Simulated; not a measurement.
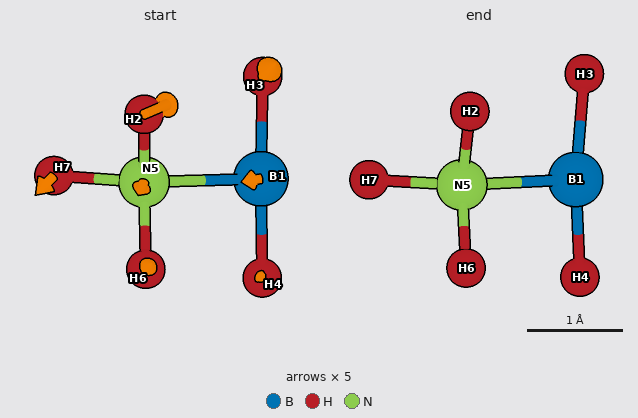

The structure of BNH₅ (multiplicity 2) before (left) and after (right) a relaxation, at one scale. The orange arrows give the displacements, 5 times their true length.

The picture is a ball-and-stick view, seen from a free direction.

The run was meant to prepare an end point of a later path (reaction) calculation, from a guessed geometry; whether the relaxed structure still is that end point isn't judged here.

Computed with an electronic-structure code, UKS BLYP-D4/def2-SVP.

Input
```yaml
crystal:
  periodic: [false, false, false]
  atoms:
    - { symbol: B, position_ang: [-0.093196, -0.129362, 0.373266] }
    - { symbol: H, position_ang: [0.841473, -0.696509, 2.477195] }
    - { symbol: H, position_ang: [0.933769, 0.240268, -0.146826] }
    - { symbol: H, position_ang: [-1.174026, 0.325768, 0.076165] }
    - { symbol: "N", position_ang: [0.078729, -0.118687, 2.040538] }
    - { symbol: H, position_ang: [-0.799531, -0.462185, 2.46305] }
    - { symbol: H, position_ang: [0.212782, 0.840706, 2.426612] }
magnetization:
  spin_polarized: true
  initial_magnetization: 1
basis:
  gaussian: { orbitals: def2-SVP }
hamiltonian:
  xc: blyp
  dispersion: d4
relax:
  f_tol: 0.03
  max_steps: 50
```

Launched with:
```bash
dft run input.yaml --threads 1 --pin off --max-ram 2048MiB --backend cpu --events-out ev --progress --plain --runs-dir out
```

What changed between the two?

Over 5 geometry steps the energy falls by 0.058 eV. The largest force component goes from 0.64 to 0.02 eV/Å. The atom that moves furthest after the best rigid fit is H2 (0.15 Å). Largest moves by element: H 0.15 Å, B 0.05 Å, N 0.04 Å. Some distances before and after: B1–N5 1.676 → 1.618 Å, H2–N5 1.052 → 1.031 Å, B1–H3 1.209 → 1.217 Å, N5–H7 1.043 → 1.049 Å. Among the angles between lasting bonds that change: B1–N5–H2 118.9° → 110.6°, B1–N5–H7 112.8° → 116.4°, B1–N5–H6 108.5° → 110.7°. Cost: 4.1 s on 1 thread of AMD EPYC 9R45 96-Core Processor (Zen 5) (shared host), peak memory 0.13 GiB.
